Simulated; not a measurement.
Run report: C2H7B, geometry relaxation (part 2 of 2)

The same run, continued: C2H7B; RHF/6-31G*. It belongs to a series of runs on one base structure; here: end point A relaxed.

Geometry of the input (Å):
```
B  0.3440  0.0112  -0.0798
C  0.6799  0.0136  1.4684
H  -0.1729  -0.0809  2.1345
H  1.3918  -0.7758  1.7048
H  1.1916  0.9459  1.7143
H  1.3085  0.0058  -0.7716
C  -1.1191  -0.0050  -0.6672
H  -1.5425  -0.9976  -0.4953
H  -1.7739  0.6881  -0.1423
H  -1.1835  0.1948  -1.7312
```

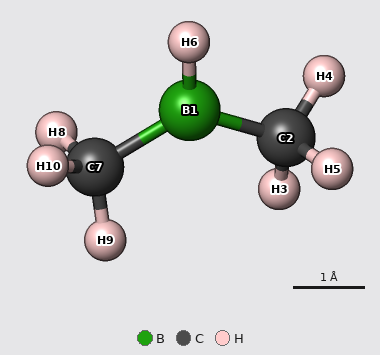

**Figure 1.** The geometry at step 10 of the log (ball-and-stick view, seen at a tilt; atoms are numbered from 1 in the order of the input).

Trajectory as extended XYZ, continued:
```
10
Properties=species:S:1:pos:R:3:forces:R:3 step=5 energy=-2843.38526
B     0.3655   -0.0136   -0.0804   -0.0370  -0.0006   0.0173
C     0.6768    0.0239    1.4691    0.0071   0.0022   0.0008
H    -0.1974   -0.0546    2.1085   -0.0007  -0.0006   0.0027
H     1.3855   -0.7526    1.7508    0.0033  -0.0015   0.0046
H     1.1727    0.9683    1.7018    0.0008   0.0050  -0.0005
H     1.2913   -0.0793   -0.8348    0.0221  -0.0082  -0.0186
C    -1.1080    0.0046   -0.6514   -0.0034   0.0019   0.0018
H    -1.5011   -1.0121   -0.5635    0.0060  -0.0030  -0.0076
H    -1.7776    0.6328   -0.0681    0.0010  -0.0013   0.0001
H    -1.1837    0.2827   -1.6973    0.0008   0.0061  -0.0005
10
Properties=species:S:1:pos:R:3:forces:R:3 step=6 energy=-2843.37396 accepted=F
B     0.3601   -0.0727   -0.0722   -0.0018  -0.0291  -0.0016
C     0.6828    0.0388    1.4731    0.1777   0.0677   0.0070
H    -0.1842   -0.0415    2.1223   -0.0064  -0.0036  -0.0162
H     1.4357   -0.6800    1.7978   -0.0806   0.0800  -0.0358
H     1.1240    1.0286    1.6470   -0.0563  -0.1333  -0.0227
H     1.2703   -0.2739   -0.8320   -0.1127   0.0484   0.0713
C    -1.1111    0.0289   -0.6434   -0.2997  -0.3139  -0.1592
H    -1.4628   -1.0247   -0.7301    0.1404   0.6153   0.0239
H    -1.8149    0.5407    0.0255    0.2401  -0.1732  -0.3074
H    -1.1762    0.4559   -1.6534   -0.0007  -0.1583   0.4407
10
Properties=species:S:1:pos:R:3:forces:R:3 step=7 energy=-2843.38664
B     0.3621   -0.0325   -0.0766    0.0041   0.0005  -0.0009
C     0.6793    0.0276    1.4709    0.0040   0.0016   0.0026
H    -0.1916   -0.0539    2.1146    0.0000   0.0003  -0.0021
H     1.4032   -0.7297    1.7644    0.0037   0.0023   0.0033
H     1.1562    0.9867    1.6850    0.0014   0.0005  -0.0010
H     1.2843   -0.1349   -0.8341   -0.0095  -0.0051   0.0066
C    -1.1095    0.0104   -0.6492   -0.0036  -0.0011  -0.0018
H    -1.4936   -1.0133   -0.6124   -0.0004   0.0000  -0.0083
H    -1.7877    0.6078   -0.0447    0.0002  -0.0033   0.0024
H    -1.1788    0.3319   -1.6832    0.0002   0.0043  -0.0007
10
Properties=species:S:1:pos:R:3:forces:R:3 step=8 energy=-2843.38708
B     0.3567   -0.0649   -0.0698    0.0581  -0.0132  -0.0322
C     0.6841    0.0350    1.4739    0.0463   0.0255   0.0082
H    -0.1819   -0.0485    2.1242    0.0014   0.0016  -0.0048
H     1.4320   -0.6908    1.7884   -0.0270   0.0318  -0.0169
H     1.1313    1.0174    1.6554   -0.0209  -0.0508  -0.0086
H     1.2704   -0.2314   -0.8312   -0.0695   0.0143   0.0500
C    -1.1120    0.0195   -0.6454   -0.0915  -0.0952  -0.0555
H    -1.4799   -1.0156   -0.7009    0.0428   0.1886  -0.0040
H    -1.8061    0.5603   -0.0029    0.0584  -0.0538  -0.0781
H    -1.1706    0.4192   -1.6574    0.0021  -0.0487   0.1419
10
Properties=species:S:1:pos:R:3:forces:R:3 step=9 energy=-2843.38800
B     0.3569   -0.0649   -0.0699    0.0351   0.0593  -0.0105
C     0.6829    0.0343    1.4740    0.0293  -0.0151  -0.0016
H    -0.1825   -0.0465    2.1254    0.0012   0.0011  -0.0087
H     1.4269   -0.6962    1.7850   -0.0109   0.0152   0.0017
H     1.1368    1.0122    1.6567   -0.0118  -0.0201  -0.0080
H     1.2721   -0.2122   -0.8304   -0.0330  -0.0179   0.0267
C    -1.1113    0.0152   -0.6463   -0.0506  -0.0554  -0.0055
H    -1.4864   -1.0135   -0.6920    0.0138   0.0621  -0.0100
H    -1.8013    0.5644   -0.0097    0.0183  -0.0162  -0.0221
H    -1.1702    0.4072   -1.6581    0.0085  -0.0130   0.0379
10
Properties=species:S:1:pos:R:3:forces:R:3 step=10 energy=-2843.38875
B     0.3545   -0.0713   -0.0665    0.0016  -0.0018   0.0018
C     0.6861    0.0386    1.4748   -0.0016  -0.0026   0.0032
H    -0.1782   -0.0397    2.1278    0.0005   0.0017  -0.0010
H     1.4328   -0.6861    1.7907    0.0016   0.0013  -0.0008
H     1.1354    1.0195    1.6491   -0.0001   0.0022  -0.0015
H     1.2637   -0.2413   -0.8272   -0.0016  -0.0022  -0.0007
C    -1.1132    0.0147   -0.6442   -0.0010   0.0020  -0.0005
H    -1.4822   -1.0120   -0.7247    0.0004  -0.0014  -0.0034
H    -1.8100    0.5441   -0.0003   -0.0015  -0.0012   0.0019
H    -1.1650    0.4335   -1.6448    0.0016   0.0021   0.0009
10
Properties=species:S:1:pos:R:3:forces:R:3 step=11 energy=-2843.38745 accepted=F
B     0.3463   -0.1123   -0.0549   -0.0095   0.0897  -0.0261
C     0.6948    0.0494    1.4778   -0.0251  -0.0141   0.0182
H    -0.1649   -0.0207    2.1377    0.0015  -0.0004   0.0165
H     1.4574   -0.6474    1.8164    0.0004   0.0040  -0.0127
H     1.1213    1.0472    1.6145   -0.0043  -0.0147  -0.0183
H     1.2408   -0.3317   -0.8202    0.0015  -0.0272   0.0013
C    -1.1182    0.0152   -0.6378   -0.0480  -0.1204  -0.1360
H    -1.4732   -1.0074   -0.8331    0.0375   0.2110   0.0414
H    -1.8338    0.4813    0.0373    0.0542  -0.0443  -0.0751
H    -1.1466    0.5263   -1.6030   -0.0082  -0.0835   0.1908
10
Properties=species:S:1:pos:R:3:forces:R:3 step=12 energy=-2843.38917
B     0.3512   -0.0891   -0.0614   -0.0142  -0.0060  -0.0002
C     0.6895    0.0442    1.4764    0.0012  -0.0011   0.0011
H    -0.1719   -0.0312    2.1338    0.0007   0.0012  -0.0012
H     1.4449   -0.6667    1.8015    0.0009   0.0015  -0.0007
H     1.1276    1.0335    1.6326   -0.0002   0.0006  -0.0015
H     1.2530   -0.2884   -0.8236    0.0020   0.0016   0.0012
C    -1.1150    0.0149   -0.6414   -0.0109  -0.0155  -0.0284
H    -1.4777   -1.0093   -0.7775    0.0125   0.0400   0.0042
H    -1.8208    0.5128    0.0181    0.0090  -0.0080  -0.0112
H    -1.1569    0.4793   -1.6238   -0.0010  -0.0144   0.0366
10
Properties=species:S:1:pos:R:3:forces:R:3 step=13 energy=-2843.38927
B     0.3488   -0.0975   -0.0586   -0.0115  -0.0029  -0.0009
C     0.6913    0.0471    1.4772   -0.0086  -0.0024   0.0011
H    -0.1686   -0.0254    2.1367    0.0009   0.0010   0.0022
H     1.4498   -0.6585    1.8064    0.0026  -0.0016  -0.0013
H     1.1259    1.0392    1.6243    0.0013   0.0046  -0.0014
H     1.2479   -0.3086   -0.8207    0.0059  -0.0001  -0.0048
C    -1.1161    0.0140   -0.6403   -0.0085  -0.0170  -0.0289
H    -1.4759   -1.0071   -0.8034    0.0121   0.0398   0.0069
H    -1.8261    0.4966    0.0257    0.0068  -0.0061  -0.0111
H    -1.1529    0.5003   -1.6127   -0.0010  -0.0154   0.0382
10
Properties=species:S:1:pos:R:3:forces:R:3 step=14 energy=-2843.38934
B     0.3479   -0.1017   -0.0575   -0.0075   0.0009   0.0011
C     0.6916    0.0483    1.4774   -0.0053  -0.0038  -0.0001
H    -0.1674   -0.0224    2.1383    0.0004   0.0004   0.0010
H     1.4514   -0.6549    1.8084    0.0024  -0.0013   0.0004
H     1.1250    1.0417    1.6199    0.0015   0.0047  -0.0006
H     1.2461   -0.3173   -0.8195    0.0032  -0.0009  -0.0032
C    -1.1164    0.0132   -0.6398   -0.0035  -0.0092  -0.0156
H    -1.4752   -1.0055   -0.8149    0.0062   0.0197   0.0034
H    -1.8281    0.4889    0.0290    0.0033  -0.0025  -0.0048
H    -1.1511    0.5096   -1.6066   -0.0007  -0.0078   0.0184
```

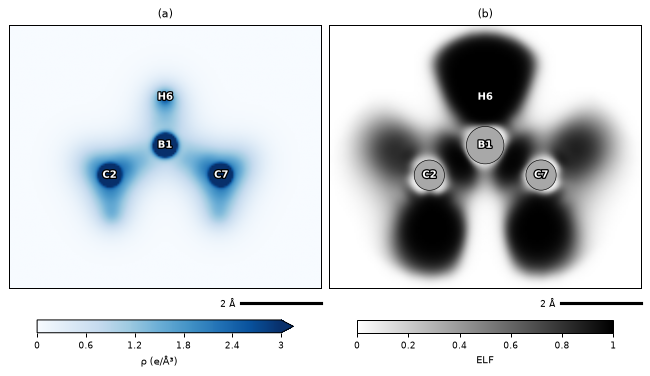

**Figure 2.** (a) total electron density; (b) ELF on the plane of atoms C2, B1 and C7. Grey discs, where drawn, cover atomic cores. Atoms in the plane: B, C and H. C–B (1.58 Å): ρ at the midpoint is about 1.5 e/Å³; the ELF peaks at about 1 between the atoms (localised, shared-pair bonding).

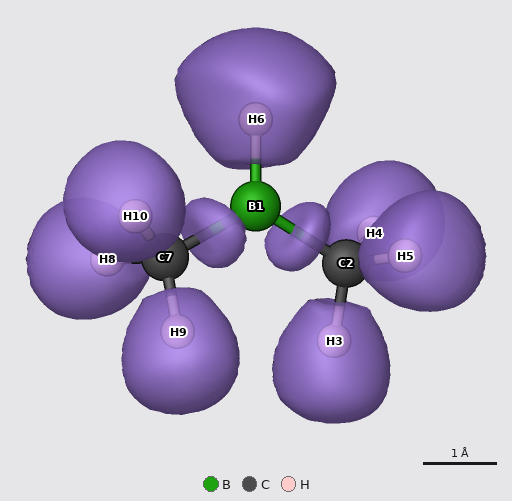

**Figure 3.** Isosurface of the ELF at 0.85 (purple), seen at a tilt. Only the valence region is drawn (cores and ρ < 0.01 e/Å³ removed). Profiles from the grid: C–B (1.58 Å): the ELF peaks at about 1 between the atoms (a covalent bond).

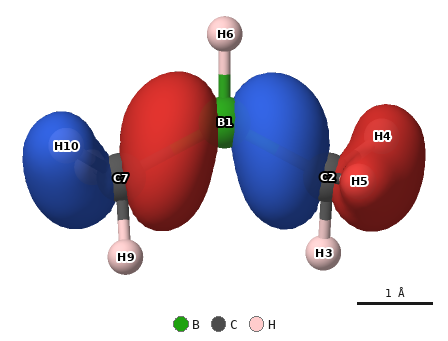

**Figure 4.** One frontier orbital at ±0.15 Å⁻³ᐟ² (red and blue are the two phases), seen face on. The HOMO−1, at −12.22 eV. Its weight (Hirshfeld) is mainly on C2 (25 %), C7 (25 %) and B1 (25 %).

Summary:

- outcome: converged
- total energy: −2843.3893 eV
- mean-field energy: −2843.3893 eV
- largest force (length of the vector) at the end: 0.021 eV/Å
- hardware: 1 thread of Intel Xeon (Granite Rapids), 192 GiB of memory available, shared host
- wall time: 7.5 s
- peak memory: 0.12 GiB
